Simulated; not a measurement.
## Redistribution: SiH(CH3)F2 + Si(CH3)(SiH3)F2 → SiH(CH3)(SiH3)F + Si(CH3)F3

Gas-phase species: SiH(CH3)F2, singlet; Si(CH3)(SiH3)F2, singlet; SiH(CH3)(SiH3)F, singlet; Si(CH3)F3 (methyltrifluorosilane), singlet. The partners trade F for SiH3; both sit on Si, so the bond types are kept.

Shapes, held fixed at every level: PBE0-D4/def2-TZVP. Programs: an electronic-structure code. The zero-point and thermal change to 298 K, harmonic and unscaled (PBE0-D4/def2-TZVP), is -0.1 kJ/mol.

```json
{"level": "HF/def2-TZVPP", "kind": "Hartree–Fock", "ΔH(298 K) (kJ/mol)": "-8.2", "less CCSD(T)/CBS estimate": "-1.2"}
{"level": "r2SCAN-D4/def2-TZVPP", "kind": "meta-GGA", "ΔH(298 K) (kJ/mol)": "-7.5", "less CCSD(T)/CBS estimate": "-0.5"}
{"level": "PBE0-D4/def2-TZVPP", "kind": "global hybrid", "ΔH(298 K) (kJ/mol)": "-7.1", "less CCSD(T)/CBS estimate": "-0.1"}
{"level": "MP2/def2-TZVPP", "kind": "perturbation theory", "ΔH(298 K) (kJ/mol)": "-7.4", "less CCSD(T)/CBS estimate": "-0.4"}
{"level": "CCSD(T)/def2-SVP", "kind": "coupled cluster or CI", "ΔH(298 K) (kJ/mol)": "-7.1", "less CCSD(T)/CBS estimate": "-0.1"}
{"level": "CCSD/def2-SVP", "kind": "coupled cluster or CI", "ΔH(298 K) (kJ/mol)": "-7.3", "less CCSD(T)/CBS estimate": "-0.3"}
{"level": "CCSD(T)/CBS estimate", "kind": "coupled cluster or CI", "ΔH(298 K) (kJ/mol)": "-7.0", "less CCSD(T)/CBS estimate": "0.0"}
```

The highest level, CCSD(T)/CBS estimate, gives ΔH(298 K) = -7.0 kJ/mol; the levels span -8.2 to -7.0. The column of differences is taken from that level and isn't an error. No measured value is set beside it here. The CBS estimate extrapolates MP2 from def2-TZVPP and def2-QZVPP and adds CCSD(T) − MP2 in the triple-zeta set, cores frozen.

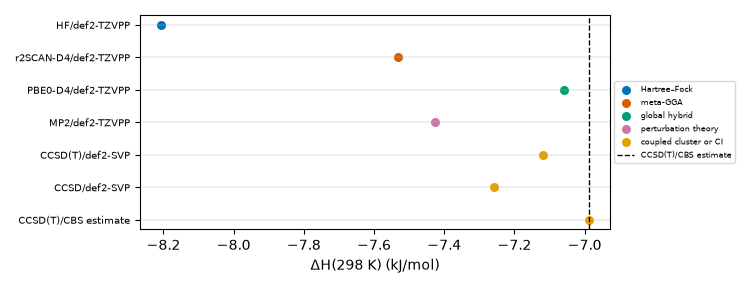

The values of the table, level by level.

Run times: 24 timed runs behind this (inputs of 8 to 11 atoms) took 1.9 s to 2.8 min of wall time each (median 9.3 s), on 2 to 4 threads of various AMD EPYC, Arm Neoverse and Intel Xeon processors (where recorded), plus one NVIDIA H100 GPU for one of the runs. Of these: PBE0-D4/def2-TZVPP single point (4 runs), 1.9 to 3.9 s each on 2 to 4 threads; PBE0-D4/def2-TZVP vibrational analysis (4 runs), 71 s to 2.3 min each on 2 to 4 threads. The times give a sense of scale, and aren't a controlled comparison. Some hosts and some GPUs were shared, so the times are rough. The program was a development build.
